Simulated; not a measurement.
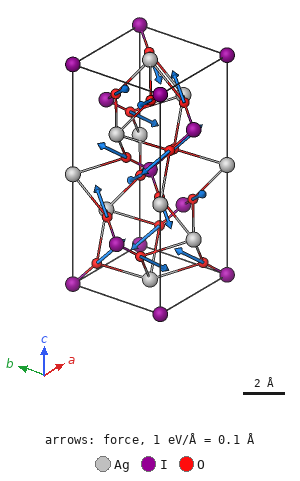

Starting geometry of a crystal of AgIO₄ (built on the database_88 type) (coarse preliminary run) with the computed forces as blue arrows. A ball-and-stick model of the conventional cell (2 times the calculation's cell), seen from a free direction. Lengths and directions refer to the drawn axes.

Case: structure reported for this formula (I4_1/a, No. 88).

Level of theory: DFT PBEsol, scalar-relativistic, plane waves, PAW. (plane-wave cutoff 420 eV; k-point mesh 4 × 4 × 4; occupations gaussian; smearing width 0.1 eV; no spin polarisation; cell and atoms relaxed; force threshold 0.04 eV/Å; at most 70 steps)

Is this structure relaxed? If not, where do the atoms go?

It isn't relaxed: the largest force vector, on O atoms, is 18.73 eV/Å. The atoms end up moving mostly along the starting forces (cosine between the two patterns 0.96). After 4 accepted moves (5 points after the start) the energy has fallen by 1258 meV per atom. Largest force component: 13 eV/Å at the start, 0.017 eV/Å at the end. The pressure goes from 67.33 to −0.19 GPa. At 1 point the geometry stayed and the basis and grid were re-selected for the new cell (energy shift of 2.3 meV per atom at most each time). The largest moves relative to the cell, 0.31 Å, are those of O atoms. Ag and I stay in place. The volume changes by −5.4 %, with a = b 5.379 → 5.322 Å (−1.1 %), c 12.037 → 11.632 Å (−3.4 %). Near-neighbour distances that change, for instance: I–O 1.546 → 1.816 Å, Ag–O 2.756 → 2.492 Å, Ag–O 2.731 → 2.509 Å. Among the angles between lasting bonds that change: O–I–O 108.5° → 114.7°, O–I–O 109.9° → 106.9°. The space group stays I4_1/a (No. 88).

Cost: the PBEsol cell relaxation behind this (12 atoms in its input) needed 1.8 min on one thread of Intel Xeon at 2.7 GHz, with a peak memory of 0.57 GiB. Launch command: `dft run input.yaml --threads 1 --pin off --max-ram 2560MiB --backend cpu --events-out ev --progress --plain --runs-dir out`. The host was shared, and the program was a development build.
